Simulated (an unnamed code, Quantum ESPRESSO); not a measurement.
# BP (F-43m): third-order response, part 2 of 3

Wanted: vibrational spectra of BP (F-43m) from linear and non-linear response.

Quantum ESPRESSO 8.0 development, patched; DFT LDA, scalar-relativistic, plane waves, PseudoDojo norm-conserving pseudopotentials.

So far. Step 2 (A first look): A gap of 1.3 eV opens on this mesh, so the crystal is taken as an insulator; the start stands at -5.5 GPa. Step 4 (Self-consistent run for the response): The cell stands at -0.043 GPa, close enough for phonons. The relaxed cell has a = 4.487 Å (conventional setting).

### 5. Linear response at Γ

At q = 0 one unit cell holds all displacements; symmetry groups them into irreducible representations that are solved one by one. The response to a field gives ε∞ and the Born charges, which polar modes need. Third-order response adds the Raman tensors.

Contents of ph.in:

```
phonons
&inputph
   prefix = 'x'
   outdir = './tmp'
   fildyn = 'g.dyn'
   tr2_ph = 1.0d-18
   epsil = .true.
   lraman = .true.
   elop = .true.
/
0.000000000000 0.000000000000 0.000000000000
```

Started as:

```sh
> OMP_NUM_THREADS=1 mpirun -n 2 ph.x -nk 2 -in ph.in > ph.out
```

Output:

```text
[banners, grids, parts of the stress and lines that vanish by symmetry left out]
[banner, memory and clock lines left out]
Program PHONON v.8.0dev

     Dynamical matrices for q-points given in input
     (   1q-points):
       N         xq(1)         xq(2)         xq(3)
       1   0.000000000   0.000000000   0.000000000

     ./tmp/x.save/

     IMPORTANT: XC functional enforced from input :
     Exchange-correlation= PW
                           (   1   4   0   0   0   0   0)
     Any further DFT definition will be discarded
     Please, verify this is what you really want

     G-vector sticks info

     Reading collected, re-writing distributed wavefunctions in ./tmp/

     Number and degeneracy of irreps per q-point
       N         xq(1)         xq(2)         xq(3)   N irreps
       1   0.000000000   0.000000000   0.000000000       2
        3   3

     Calculation of q =    0.0000000   0.0000000   0.0000000

     phonons

     bravais-lattice index     =            2
     lattice parameter (alat)  =       8.4796  a.u.
     unit-cell volume          =     152.4309 (a.u.)^3
     number of atoms/cell      =            2
     number of atomic types    =            2
     kinetic-energy cut-off    =      76.0000  Ry
     charge density cut-off    =     304.0000  Ry
     convergence threshold     =      1.0E-18
     beta                      =       0.7000
     number of iterations used =            4
     Exchange-correlation= PW
                           (   1   4   0   0   0   0   0)

     celldm(1)=    8.47965  celldm(2)=    0.00000  celldm(3)=    0.00000
     celldm(4)=    0.00000  celldm(5)=    0.00000  celldm(6)=    0.00000

     crystal axes: (cart. coord. in units of alat)
               a(1) = ( -0.5000  0.0000  0.5000 )
               a(2) = (  0.0000  0.5000  0.5000 )
               a(3) = ( -0.5000  0.5000  0.0000 )

     reciprocal axes: (cart. coord. in units 2 pi/alat)
               b(1) = ( -1.0000 -1.0000  1.0000 )
               b(2) = (  1.0000  1.0000  1.0000 )
               b(3) = ( -1.0000  1.0000 -1.0000 )

     Atoms inside the unit cell:

     Cartesian axes

     site n.  atom      mass           positions (alat units)
        1  B      10.8100   tau(    1) = (    0.00000    0.00000    0.00000  )
        2  P      30.9738   tau(    2) = (   -0.25000    0.25000    0.25000  )

     Computing dynamical matrix for
                    q = (   0.0000000   0.0000000   0.0000000 )

     25 Sym.Ops. (with q -> -q+G )

     G cutoff =  553.6932  (  13635 G-vectors)     FFT grid: ( 36, 36, 36)
     number of k points=    29
                       cart. coord. in units 2pi/alat
        k(    1) = (   0.0000000   0.0000000   0.0000000), wk =   0.0039062
        k(    2) = (  -0.1250000   0.1250000  -0.1250000), wk =   0.0312500
        k(    3) = (  -0.2500000   0.2500000  -0.2500000), wk =   0.0312500
        [... further k-points left out ...]

     PseudoPot. # 1 for B  read from file:
     ./pseudo/B.upf
     Pseudo is Norm-conserving + core correction, Zval =  3.0

     PseudoPot. # 2 for P  read from file:
     ./pseudo/P.upf
     Pseudo is Norm-conserving + core correction, Zval =  5.0

     Mode symmetry, T_d (-43m)  point group:

     Electric field:
     Dielectric constant
     Born effective charges as d Force / d E
     Raman tensor
     Electro-optic tensor

     Atomic displacements:
     There are    2 irreducible representations

     Representation     1      3 modes -  To be done

     Representation     2      3 modes -  To be done

     Alpha used in Ewald sum =   2.8000

     Electric Fields Calculation

     The passes end when |ddv_scf|^2 is under  1.2E-19 (on this mesh; tr2_ph alone asks  1.0E-18)

      iter #   1   av.it.:   6.4
      thresh= 1.000E-02 alpha_mix =  0.700 |ddv_scf|^2 =  5.828E-08

      [... iterations left out ...]
      iter #   8   av.it.:  11.6
      thresh= 7.386E-11 alpha_mix =  0.700 |ddv_scf|^2 =  1.502E-21

     End of electric fields calculation

          Dielectric constant in cartesian axis

          (       9.460457260       0.000000000      -0.000000000 )
          (       0.000000000       9.460457260       0.000000000 )
          (      -0.000000000       0.000000000       9.460457260 )

          Effective charges (d Force / dE) in cartesian axis without acoustic sum rule applied (asr)

           atom    1  B     Mean Z*:       -0.67682
      Ex  (       -0.67682        0.00000        0.00000 )
      Ey  (       -0.00000       -0.67682        0.00000 )
      Ez  (        0.00000        0.00000       -0.67682 )
           atom    2  P     Mean Z*:        0.60376
      Ex  (        0.60376        0.00000       -0.00000 )
      Ey  (        0.00000        0.60376        0.00000 )
      Ez  (       -0.00000        0.00000        0.60376 )

          Effective charges Sum: Mean:       -0.07305
             -0.07305       -0.00000        0.00000
              0.00000       -0.07305        0.00000
              0.00000        0.00000       -0.07305

          Effective charges (d Force / dE) in cartesian axis with asr applied:
           atom    1  B     Mean Z*:       -0.64029
      E*x (       -0.64029        0.00000        0.00000 )
      E*y (       -0.00000       -0.64029        0.00000 )
      E*z (        0.00000        0.00000       -0.64029 )
           atom    2  P     Mean Z*:        0.64029
      E*x (        0.64029       -0.00000       -0.00000 )
      E*y (        0.00000        0.64029       -0.00000 )
      E*z (       -0.00000       -0.00000        0.64029 )

     Calling punch_plot_e
     Writing on file  drho

     Computing Pc [DH,Drho] |psi>

     Derivative coefficient:  0.001000    Threshold: 1.00E-12
     Non-scf  u_k: avg # of iterations = 18.0
     Non-scf Du_k: avg # of iterations = 25.5

          Dielectric constant from finite-differences

          (       9.460323247      -0.000000000      -0.000000000 )
          (      -0.000000000       9.460323247       0.000000000 )
          (       0.000000000       0.000000000       9.460323247 )

              Electro-optic tensor is defined as
            the derivative of the dielectric tensor
              with respect to one electric field
                 units are Rydberg a.u.

            to obtain the static chi^2 multiply by 1/2

            to convert to pm/Volt multiply per 2.7502

          Electro-optic tensor in cartesian axis:

          (      -0.000000000      -0.000000000      -0.000000000 )
          (      -0.000000000      -0.000000000      18.330872903 )
          (      -0.000000000      18.330872903      -0.000000000 )

          (      -0.000000000      -0.000000000      18.330872903 )
          (      -0.000000000      -0.000000000       0.000000000 )
          (      18.330872903       0.000000000      -0.000000000 )

          (      -0.000000000      18.330872903      -0.000000000 )
          (      18.330872903      -0.000000000       0.000000000 )
          (      -0.000000000      -0.000000000      -0.000000000 )

          Electro-optic tensor: contribution #   1

          (      -0.000000000       0.000000000       0.000000000 )
          (      -0.000000000      -0.000000000      18.219454972 )
          (       0.000000000      18.219454972      -0.000000000 )

          (      -0.000000000      -0.000000000      18.219454972 )
          (      -0.000000000       0.000000000      -0.000000000 )
          (      18.219454972      -0.000000000       0.000000000 )

          (      -0.000000000      18.219454972      -0.000000000 )
          (      18.219454972      -0.000000000       0.000000000 )
          (      -0.000000000       0.000000000      -0.000000000 )

          Electro-optic tensor: contribution #   2

          (       0.000000000       0.000000000      -0.000000000 )
          (      -0.000000000      -0.000000000       0.111417930 )
          (       0.000000000       0.111417930      -0.000000000 )

          (      -0.000000000       0.000000000       0.111417930 )
          (      -0.000000000      -0.000000000      -0.000000000 )
          (       0.111417930       0.000000000      -0.000000000 )

          (       0.000000000       0.111417930      -0.000000000 )
          (       0.111417930       0.000000000      -0.000000000 )
          (       0.000000000       0.000000000       0.000000000 )

     Computing Second order response

      iter #   1   av.it.:   9.7
      thresh= 1.000E-02 alpha_mix =  0.700 |ddv_scf|^2 =  2.734E-07

      [... iterations left out ...]
      iter #   9   av.it.:  12.6
      thresh= 4.736E-11 alpha_mix =  0.700 |ddv_scf|^2 =  1.466E-20

          Raman tensor (au^-1) in cartesian axis

           atom      1
          (      -0.000000000      -0.000000000      -0.000000000 )
          (      -0.000000000       0.000000000       2.911682262 )
          (      -0.000000000       2.911682262      -0.000000000 )

          (       0.000000000      -0.000000000       2.911682262 )
          (      -0.000000000       0.000000000      -0.000000000 )
          (       2.911682262      -0.000000000      -0.000000000 )

          (      -0.000000000       2.911682262      -0.000000000 )
          (       2.911682262       0.000000000      -0.000000000 )
          (      -0.000000000      -0.000000000      -0.000000000 )

           atom      2
          (       0.000000000      -0.000000000       0.000000000 )
          (       0.000000000       0.000000000      -2.920896120 )
          (      -0.000000000      -2.920896120      -0.000000000 )

          (      -0.000000000      -0.000000000      -2.920896120 )
          (       0.000000000      -0.000000000       0.000000000 )
          (      -2.920896120       0.000000000      -0.000000000 )

          (      -0.000000000      -2.920896120       0.000000000 )
          (      -2.920896120      -0.000000000      -0.000000000 )
          (       0.000000000      -0.000000000       0.000000000 )

     Raman tensor (A^2)

     atom #    1    pol.  1
     -0.229019786557E-14     -0.223520169041E-14     -0.153596460624E-14
     -0.223520169041E-14      0.223520169041E-14      0.989029930977E+01
     -0.191308123591E-14      0.989029930977E+01     -0.191308123591E-14
     atom #    1    pol.  2
      0.404614717245E-15     -0.191308123591E-14      0.989029930977E+01
     -0.404614717245E-15      0.191308123591E-14     -0.404614717245E-15
[...]
atom #    1    pol.  3
[...]
atom #    2    pol.  1
[...]
atom #    2    pol.  2
[...]
atom #    2    pol.  3
[...]
0.793516241587E-15     -0.230198276025E-14      0.381044927891E-14

     Representation #   1 modes #   1   2   3

     Self-consistent Calculation

     The passes end when |ddv_scf|^2 is under  1.2E-19 (on this mesh; tr2_ph alone asks  1.0E-18)

      iter #   1   av.it.:   6.8
      thresh= 1.000E-02 alpha_mix =  0.700 |ddv_scf|^2 =  4.141E-08

      [... iterations left out ...]
      iter #   8   av.it.:  11.9
      thresh= 7.646E-11 alpha_mix =  0.700 |ddv_scf|^2 =  3.899E-21

     End of self-consistent calculation

     Convergence has been achieved

     Representation #   2 modes #   4   5   6

     Self-consistent Calculation

     The passes end when |ddv_scf|^2 is under  1.2E-19 (on this mesh; tr2_ph alone asks  1.0E-18)

      iter #   1   av.it.:   7.0
      thresh= 1.000E-02 alpha_mix =  0.700 |ddv_scf|^2 =  4.174E-08

      [... iterations left out ...]
      iter #   8   av.it.:  11.8
      thresh= 5.262E-11 alpha_mix =  0.700 |ddv_scf|^2 =  2.360E-21

     End of self-consistent calculation

     Convergence has been achieved

     Number of q in the star =    1
     List of q in the star:
          1   0.000000000   0.000000000   0.000000000

          Dielectric constant in cartesian axis

          (       9.460457260       0.000000000      -0.000000000 )
          (       0.000000000       9.460457260       0.000000000 )
          (      -0.000000000       0.000000000       9.460457260 )

          Effective charges (d Force / dE) in cartesian axis without acoustic sum rule applied (asr)

           atom    1  B     Mean Z*:       -0.67682
      Ex  (       -0.67682        0.00000        0.00000 )
      Ey  (       -0.00000       -0.67682        0.00000 )
      Ez  (        0.00000        0.00000       -0.67682 )
           atom    2  P     Mean Z*:        0.60376
      Ex  (        0.60376        0.00000       -0.00000 )
      Ey  (        0.00000        0.60376        0.00000 )
      Ez  (       -0.00000        0.00000        0.60376 )

          Effective charges Sum: Mean:       -0.07305
             -0.07305       -0.00000        0.00000
              0.00000       -0.07305        0.00000
              0.00000        0.00000       -0.07305

          Effective charges (d Force / dE) in cartesian axis with asr applied:
           atom    1  B     Mean Z*:       -0.64029
      E*x (       -0.64029        0.00000        0.00000 )
      E*y (       -0.00000       -0.64029        0.00000 )
      E*z (        0.00000        0.00000       -0.64029 )
           atom    2  P     Mean Z*:        0.64029
      E*x (        0.64029       -0.00000       -0.00000 )
      E*y (        0.00000        0.64029       -0.00000 )
      E*z (       -0.00000       -0.00000        0.64029 )

     Diagonalizing the dynamical matrix

     q = (    0.000000000   0.000000000   0.000000000 )

 **************************************************************************
     freq (    1) =      -0.014521 [THz] =      -0.484381 [cm-1]
     freq (    2) =      -0.014521 [THz] =      -0.484381 [cm-1]
     freq (    3) =      -0.014521 [THz] =      -0.484381 [cm-1]
     freq (    4) =      24.625464 [THz] =     821.417048 [cm-1]
     freq (    5) =      24.625464 [THz] =     821.417048 [cm-1]
     freq (    6) =      24.625464 [THz] =     821.417048 [cm-1]
 **************************************************************************

     Mode symmetry, T_d (-43m)  point group:

     freq (   1-   3) =         -0.5  [cm-1]   --> T_2  G_15 P_4   I+R
     freq (   4-   6) =        821.4  [cm-1]   --> T_2  G_15 P_4   I+R
```

Hardware: 2 MPI ranks of Intel Xeon Platinum 8488C (Sapphire Rapids), shared host.

Numbers from this step:

| Item | Value |
| --- | --- |
| miss of the charge sum rule | 0.07306 e |
| largest acoustic frequency at the zone centre before the sum rule | -0.48 cm⁻¹ |
| highest optical zone-centre mode (no LO-TO term) | 821.4 cm⁻¹ |
| lowest optical zone-centre mode | 821.4 cm⁻¹ |
| mean high-frequency dielectric constant | 9.460 |
| largest Born charge in size (third of the trace) | 0.6768 e |

Born charge (rows field, columns displacement), before the sum rule (e), principal values of the symmetric part by kind of site:

```tsv
atom	atoms with these values	low	middle	high	mean
B1	1	-0.6768	-0.6768	-0.6768	-0.6768
P2	1	0.6038	0.6038	0.6038	0.6038
```

In full for P2:

```
0.6038 0.0000 0.0000
0.0000 0.6038 0.0000
0.0000 0.0000 0.6038
```

High-frequency dielectric tensor:

```
9.46 0.00 0.00
0.00 9.46 0.00
0.00 0.00 9.46
```

The acoustic modes at Γ come out as far as 0.5 cm⁻¹ from zero, where they should vanish, a small numerical error; the Born charges miss their sum rule by 0.073 e, too much: mesh or cutoff is short for the field response.

### 6. Zone-centre analysis

A rigid shift of the crystal must cost nothing, but grids and finite bases break this; the acoustic sum rule is imposed before the matrix is diagonalised again. With Born charges the intensities follow, and the static dielectric tensor.

Contents of dynmat.in:

```
&input
   fildyn = 'g.dyn'
   asr = 'simple'
   fileig = 'dynmat.eig'
   lperm = .true.
/
```

Started as:

```sh
> dynmat.x -in dynmat.in > dynmat.out
```

Output:

```text
[banner, memory and clock lines left out]
Program DYNMAT v.8.0dev

     Reading Dynamical Matrix from file g.dyn
     ...Force constants read
     ...epsilon and Z* read
     ...Raman cross sections read
     A direction for q was not specified:TO-LO splitting will be absent

     Polarizability (A^3 units)
     multiply by 0.261770 for Clausius-Mossotti correction (not under assume_isolated = 'mt')
        15.207591    0.000000   -0.000000
         0.000000   15.207591    0.000000
        -0.000000    0.000000   15.207591

     IR activities are in (D/A)^2/amu units
     Raman activities are in A^4/amu units
     multiply Raman by 0.004695 for Clausius-Mossotti correction (not under assume_isolated = 'mt')

# mode   [cm-1]    [THz]      IR          Raman   depol.fact
    1      0.00    0.0000    0.0000         0.0005    0.7500
    2      0.00    0.0000    0.0000         0.0005    0.7500
    3      0.00    0.0000    0.0000         0.0005    0.7500
    4    821.42   24.6255    1.1803       256.7655    0.7500
    5    821.42   24.6255    1.1803       256.7655    0.7500
    6    821.42   24.6255    1.1803       256.7655    0.7500

Electronic dielectric permittivity tensor (relative, adimensional)
         9.460457    0.000000   -0.000000
         0.000000    9.460457    0.000000
        -0.000000    0.000000    9.460457

 ... with zone-center polar mode contributions
         9.625638   -0.000000   -0.000000
        -0.000000    9.625638    0.000000
        -0.000000    0.000000    9.625638
```

Read from the output:

- mean static dielectric constant: 9.626

Unit eigenvectors of the mass-weighted matrix after the sum rule; no LO-TO term. Modes at Γ, with each element's share of the kinetic energy:

```tsv
mode	frequency (cm⁻¹)	symmetry	B %	P %
1	0.0	acoustic	26	74
2	0.0	acoustic	26	74
3	0.0	acoustic	26	74
4	821.4	T2	74	26
5	821.4	T2	74	26
6	821.4	T2	74	26
```

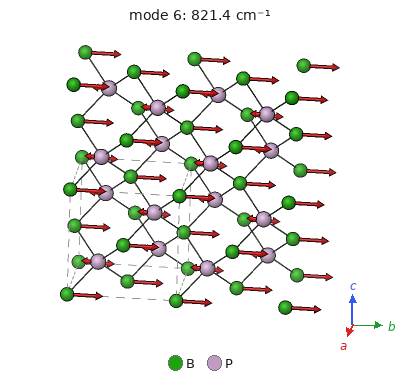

Displacement patterns of mode 6 at Γ; arrows are exaggerated. Bonds to atoms that aren't drawn are left out. 1×2×2 conventional cells are drawn. Some periodic images of atoms are drawn too.

Degenerate modes summed, no LO-TO term. Infrared lines, with heights relative to the strongest:

```tsv
position (cm⁻¹)	lines merged	label	IR intensity, relative
821	3	T2	100
```

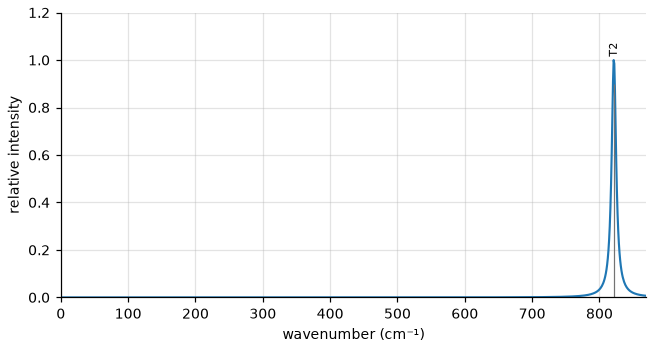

The infrared spectrum, broadened with Lorentzians of width 8 cm⁻¹; bars mark the lines.

Degenerate modes summed. Lines of the Raman spectrum (strongest = 100):

```tsv
position (cm⁻¹)	lines merged	label	Raman activity, relative
821	3	T2	100
```

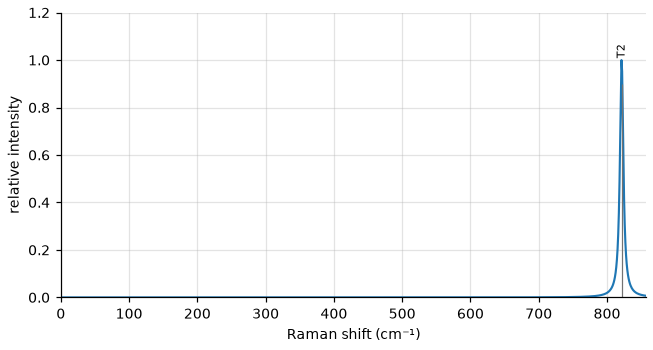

The Raman spectrum, broadened with Lorentzians of width 6 cm⁻¹; bars mark the lines.

Static dielectric tensor (ions relaxed, fixed cell):

```
9.63 0.00 0.00
0.00 9.63 0.00
0.00 0.00 9.63
```

The rule moves no optical mode by more than 0.1 cm⁻¹.

### 7. Sum rules set otherwise (asr crystal)

The rule can be imposed in more than one way; the choices should agree where the raw error is small.

Contents of dynmat.in:

```
&input
   fildyn = 'g.dyn'
   asr = 'crystal'
   fileig = 'dynmat.eig'
   lperm = .true.
/
```

Started as:

```sh
> dynmat.x -in dynmat.in > dynmat.out
```

Output:

```text
[banner, memory and clock lines left out]
Program DYNMAT v.8.0dev

     Reading Dynamical Matrix from file g.dyn
     ...Force constants read
     ...epsilon and Z* read
     ...Raman cross sections read
     Acoustic Sum Rule: || Z*(ASR) - Z*(orig)|| =    8.947137E-02
     Acoustic Sum Rule: ||dyn(ASR) - dyn(orig)||=    2.015217E-06
     A direction for q was not specified:TO-LO splitting will be absent

     Polarizability (A^3 units)
     multiply by 0.261770 for Clausius-Mossotti correction (not under assume_isolated = 'mt')
        15.207591    0.000000   -0.000000
         0.000000   15.207591    0.000000
        -0.000000    0.000000   15.207591

     IR activities are in (D/A)^2/amu units
     Raman activities are in A^4/amu units
     multiply Raman by 0.004695 for Clausius-Mossotti correction (not under assume_isolated = 'mt')

# mode   [cm-1]    [THz]      IR          Raman   depol.fact
    1     -0.00   -0.0000    0.0000         0.0005    0.7500
    2      0.00    0.0000    0.0000         0.0005    0.7500
    3      0.00    0.0000    0.0000         0.0005    0.7500
    4    821.42   24.6255    1.1803       256.7655    0.7500
    5    821.42   24.6255    1.1803       256.7655    0.7500
    6    821.42   24.6255    1.1803       256.7655    0.7500

Electronic dielectric permittivity tensor (relative, adimensional)
         9.460457    0.000000   -0.000000
         0.000000    9.460457    0.000000
        -0.000000    0.000000    9.460457

 ... with zone-center polar mode contributions
         9.625638   -0.000000    0.000000
        -0.000000    9.625638    0.000000
         0.000000    0.000000    9.625638
```

Zone-centre frequencies as printed; negative means imaginary. Modes:

```tsv
mode	frequency (cm⁻¹)
1	0
2	0
3	0
4	821.4
5	821.4
6	821.4
```

Against the first rule no mode moves by more than 0.1 cm⁻¹.

(Part 2 of 3 ends here.)

[Host names and launcher messages were left out of these logs when they were recorded.]

[Logs are printed without paths, hosts, clocks, repeated set-up lines and the standing remarks that a program may print on its own settings, such as how far it seeks lower states.]

[Hosts, paths, dates, database ids (printed as entryN), source tags and the programs' standing remarks are cut or masked in the printed files.]
